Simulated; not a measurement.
**Single-point calculation, with input and output: AlGaAsN**

The run: single-point calculation of AlGaAsN (P3m1, 4 atoms in the cell). Method and program: DFT PBE, scalar-relativistic, plane waves, PAW, no spin polarisation.

Figures and captions count atoms from 1; the log counts them from 0 in places.

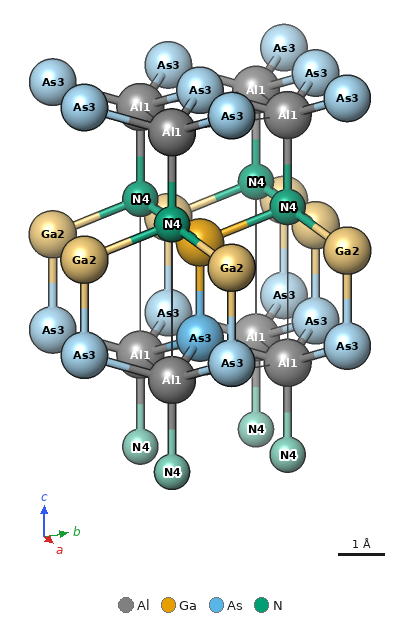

Figure 1. The structure (ball-and-stick view of the cell of the calculation, seen slightly off an axis; neighbours outside the cell are drawn fainter; atoms are numbered from 1 in the order of the input). An atom can appear more than once, as a periodic image. Near neighbours in the periodic cell (some may lie outside the picture): Al has 3 As at 2.07 Å and 1 N at 2.06 Å; Ga has 1 As at 2.14 Å and 3 N at 2.11 Å; As has 3 Al at 2.07 Å and 1 Ga at 2.14 Å; N has 1 Al at 2.06 Å and 3 Ga at 2.11 Å.

### Input
```yaml
crystal:
  lattice:
    - [3.4242176407, 0.0, 0.0]
    - [-1.7121088203, 2.9654594649, 0.0]
    - [0.0, 0.0, 5.5489046289]
  atoms:
    - { symbol: Al, position: [0.0, 0.0, 0.99926377] }
    - { symbol: Ga, position: [0.6666666667, 0.3333333333, 0.49717421] }
    - { symbol: As, position: [0.6666666667, 0.3333333333, 0.11180364] }
    - { symbol: "N", position: [0.0, 0.0, 0.62815839] }
basis:
  ecutwfc: 420
kpoints:
  mp_grid: { grid: [6, 6, 4] }
hamiltonian:
  xc: pbe
scf:
  occupations: { method: gaussian, width: 0.1 }
output:
  forces: true
  stress: true
  eigenvalues: true
```

Machine: 2 threads of Arm Neoverse V2, 128 GiB of memory available, shared host.

Command:
```bash
dft run input.yaml --threads 2 --pin off --max-ram 7168MiB --backend cpu --events-out ev --progress --plain --runs-dir out
```

### The program's output
```
Engine: dft, aarch64-unknown-linux-gnu
Pseudopotentials: kind: paw
Pseudopotential: Al, paw, valence charge 3, recommended cutoff 420 eV (normal), Al.paw
Pseudopotential: Ga, paw, valence charge 13, recommended cutoff 420 eV (normal), Ga.paw
Pseudopotential: As, paw, valence charge 15, recommended cutoff 420 eV (normal), As.paw
Pseudopotential: N, paw, valence charge 5, recommended cutoff 420 eV (normal), N.paw
Functional definition: PBE
  parameter kappa = 0.804
  parameter beta = 0.06672455060314922
  exchange = pbe_x(kappa = kappa, mu = beta*pi^2/3)
  correlation = pbe_c(beta = beta)
Crystal: 4 atoms, lattice volume = 56.346 Å³
Basis set: ecut = 420 eV, 1099 PW (Γ), exchange–correlation on 48×48×80 points (8 copies of the dense FFT grid, shifted against one another)
Bands: 22, of which v1, the nominal top of the filled ones, is band 18 counted from 1 (17 counted from 0)
Symmetry: 6 space group operations
Space group: P3m1 (ITA 156), of the structure as read, at distance tolerance 3.8e-5 Å
k-points: 24 of 144 (time reversal used)
Non-local potential: Al, projectors of the file, l = 0: 2, l = 1: 2, l = 2: 1
Non-local potential: Ga, projectors of the file, l = 0: 2, l = 1: 2, l = 2: 3, l = 3: 1
Non-local potential: As, projectors of the file, l = 0: 2, l = 1: 2, l = 2: 3, l = 3: 1
Non-local potential: N, projectors of the file, l = 0: 2, l = 1: 2, l = 2: 1
PAW form: soft (Blöchl's): semilocal exchange-correlation on the pseudo side does not see the compensation charge
PAW one-centre angular grid: Al, 110 points (default); XC on 64 Gauss nodes
PAW one-centre angular grid: Ga, 590 points (default); XC on 64 Gauss nodes
PAW one-centre angular grid: As, 590 points (default); XC on 64 Gauss nodes
PAW one-centre angular grid: N, 110 points (default); XC on 64 Gauss nodes
Initial density: superposition of atomic densities (neutral atoms: chi_scale 0, normalization atom), corrected by the library's trained network
Initial wavefunctions: pseudopotential atomic-orbital guess
Functional: x = pbe(κ = 0.804, μ = 0.2195149727645171), c = pbe(β = 0.06672455060314922)
SCF iter   1: F=—  HF=-9558.691375 eV  |F-HF|=—  |Δ(HF+E_count)|=         —  Δρ=2.21e-3  dr2=3.61e-3  ethr=1.77e-3  ⟨swp⟩=5.7  Hψ=2436  notcnv=0
preconditioner: auto → Resta (q_TF=auto, 2.532 Å⁻¹)  ε∞=4.3  [insulator: Δε(μ)=0.828 eV  Ē_g=13.851 eV  σ=0.100 eV  W_gap=1.00  n_scr=22 (ndim 8)  ℏωp=25.2 eV  f_vac=0.005  D(μ)=0.00/eV (n_scr^D=0)  ε∞_Penn≈4.3]
SCF iter   2: F=—  HF=-9558.691420 eV  |F-HF|=—  |Δ(HF+E_count)|=   4.50e-5  Δρ=1.34e-3  dr2=1.11e-3  ethr=1.00e-5  ⟨swp⟩=2.4  Hψ=957  notcnv=0
SCF iter   3: F=—  HF=-9558.691361 eV  |F-HF|=—  |Δ(HF+E_count)|=   5.99e-5  Δρ=7.33e-4  dr2=4.24e-4  ethr=3.09e-6  ⟨swp⟩=2.0  Hψ=709  notcnv=0
SCF iter   4: F=—  HF=-9558.691270 eV  |F-HF|=—  |Δ(HF+E_count)|=   9.06e-5  Δρ=1.61e-4  dr2=1.56e-5  ethr=1.18e-6  ⟨swp⟩=2.0  Hψ=675  notcnv=0
SCF iter   5: F=—  HF=-9558.691347 eV  |F-HF|=—  |Δ(HF+E_count)|=   7.75e-5  Δρ=5.48e-5  dr2=1.36e-6  ethr=4.34e-8  ⟨swp⟩=2.0  Hψ=840  notcnv=0
SCF iter   6: F=—  HF=-9558.691346 eV  |F-HF|=—  |Δ(HF+E_count)|=   9.52e-7  Δρ=2.79e-5  dr2=3.25e-7  ethr=3.78e-9  ⟨swp⟩=2.0  Hψ=837  notcnv=0
SCF iter   7: F=-9558.691346 eV  HF=-9558.691346 eV  |F-HF|=2.19e-8  |Δ(HF+E_count)|=   1.42e-8  Δρ=9.71e-6  dr2=5.79e-8  ethr=2.78e-10  ⟨swp⟩=5.0  Hψ=2353  notcnv=0
SCF 1 converged in 7 iterations: F = -9558.691346 eV  dr2 = 5.79e-8
  greatest PAW one-centre occupation: 0.999 electrons in one spin orbital (limit 2), on the As atom at site 2 (counted from 0), in its partial waves of l = 2
SCF converged after 7 iterations
Free energy (F): -9558.691346 eV
Harris-Foulkes:  -9558.691346 eV  (|F-HF|=2.19e-8)
Internal energy: -9558.691346 eV  (E = F + TS)
E sigma→0 (E₀):  -9558.691346 eV
Fermi energy:    10.470241 eV
--- Per-component energies (eV) ---
  E_band       = -219.943132
  E_kinetic    = 384.968587
  E_local      = -4012.854151  (includes V_loc(G=0)·N_el)
  E_nonlocal   = -186.501710
  E_hartree    = 2023.933078
  E_xc         = -253.822380
  E_vxc        = -250.015500  (∫ρ·V_xc dr)
  E_paw        = -4420.169593  (= ΣΔE_a)
  E_vpaw       = -203.400435  (= ΣTr[D̂ρ^β])
  E_aug_tail   = -0.000067  (compensation charges beyond the density's cutoff)
  E_ewald      = -3094.245110
  E_smearing   = -0.000000  (= −TS)
  E_closure    = -0.000000  (closes the sum)
  Σ components = -9558.691346   (vs F -9558.691346, Δ=0.00e0)
--- Forces (eV/Å), atoms counted from 1 ---
  atom   1  Al     0.00000000    -0.00000000    -6.79330719
  atom   2  Ga    -0.00000000     0.00000000     5.41828045
  atom   3  As    -0.00000000     0.00000000     1.06235345
  atom   4  N     -0.00000000     0.00000000     0.31273344
  max |Σ_I F_I| component: 6.01e-5 eV/Å
--- Stress (GPa, compression-positive) ---
       41.817206       0.000000      -0.000000
        0.000000      41.817206       0.000000
       -0.000000       0.000000      29.310344
  P = ⅓ Tr σ = 37.6483 GPa (376.483 kbar)
--- Band table (eV; the first three rows and the last of 24) ---
  k-point 0: bands = ["-24.6996", "-24.6712", "-24.6712", "-24.6361", "-24.6361", "-4.9310", "-4.6462", "-4.1821", "-4.1821", "-4.1069", "-4.1069", "-2.3626", "2.7917", "8.8452", "8.8452", "9.7908", "10.0331", "10.0331", "10.8996", "15.5872", "15.7859", "15.7859"]
  k-point 1: bands = ["-24.6995", "-24.6712", "-24.6712", "-24.6361", "-24.6361", "-4.8532", "-4.5027", "-4.1825", "-4.1825", "-4.1070", "-4.1070", "-2.8695", "3.6238", "8.2942", "8.9750", "8.9750", "9.8766", "9.8766", "12.0808", "15.4314", "15.8012", "15.8012"]
  k-point 2: bands = ["-24.6995", "-24.6712", "-24.6712", "-24.6361", "-24.6361", "-4.8160", "-4.1828", "-4.1828", "-4.1125", "-4.1072", "-4.1072", "-3.5348", "4.8185", "6.8703", "9.1798", "9.1798", "9.6451", "9.6451", "13.0815", "14.5610", "15.8443", "15.8443"]
  k-point 23: bands = ["-24.6931", "-24.6725", "-24.6709", "-24.6336", "-24.6332", "-4.6800", "-4.4324", "-4.2091", "-4.1380", "-4.0485", "-2.1490", "-1.2425", "3.5565", "3.6188", "4.7243", "6.2026", "8.3848", "8.8302", "13.5338", "14.7676", "14.9308", "16.9042"]
```

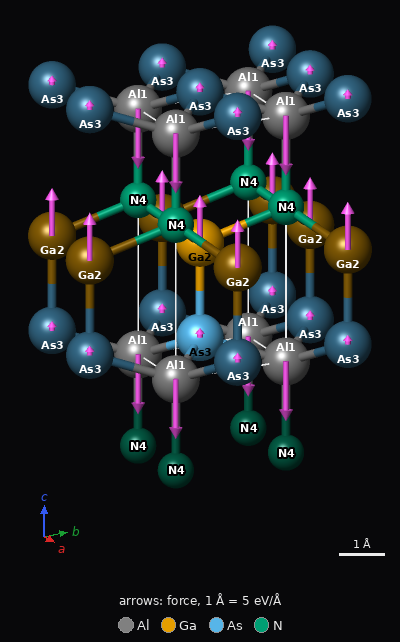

Figure 2. Forces on the atoms as pink arrows (ball-and-stick view of the cell of the calculation, seen slightly off an axis; neighbours outside the cell are drawn fainter; atoms are numbered from 1 in the order of the input); the smallest are left out. The largest act on Al1 (6.79 eV/Å); Ga2 (5.42 eV/Å). The geometry is not a stationary point of this energy.

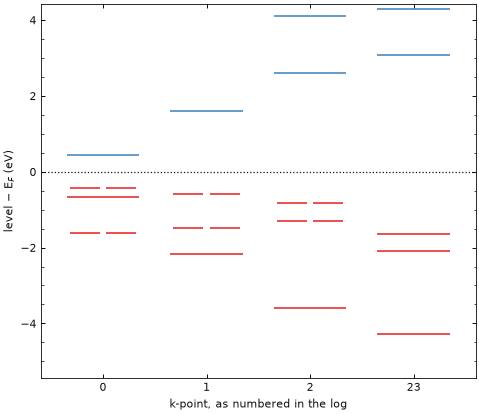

Figure 3. Kohn–Sham levels near the Fermi level (dotted) at the few k-points that the log prints; levels within 0.02 eV of each other stand side by side. Among these points the highest filled and lowest empty levels are 0.87 eV apart, which is the gap on the mesh.

### Results in brief

- outcome: converged
- space group (tolerance 0.01 Å): P3m1 (156)
- electrons treated: 36
- free energy: −9558.6913 eV
- Fermi energy: 10.470 eV
- gap on the k-point mesh: 0.87 eV
- pressure: 37.65 GPa
- largest force (length of the vector): 6.793 eV/Å
- wall time: 1.9 s (CPU time 3.5 s)
- peak memory: 0.35 GiB

### Notes

The cell is under a pressure of 38 GPa at this level, so it is not at its equilibrium volume.
